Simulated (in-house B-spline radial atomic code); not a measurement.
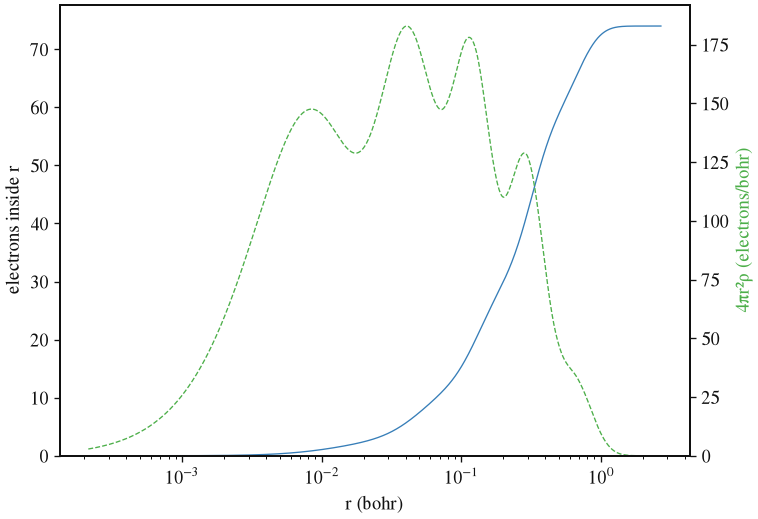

System: the Pu²⁰⁺ ion, configuration [Xe] 4f14 5d6 (5d3/2: 3, 5d5/2: 3). The calculation used an in-house B-spline radial code at this level: Dirac-Hartree-Fock, average of configuration, Fermi nucleus, basis-set limit.

The plot shows the number of electrons inside radius r (solid) and the radial density 4πr²ρ (dashed).

> Read the plot.

The count levels off at 74 electrons. Half of them lie within 0.261 bohr, 90 % within 0.706 bohr and 99 % within 1.11 bohr. The radial density has minima at 0.018, 0.072 and 0.20 bohr, where the count stands at 2.1, 10.9 and 30.2; these part the shells that the density resolves.

Timing: a run of the calculation behind this took 1 s of wall time on one thread (processor not recorded).
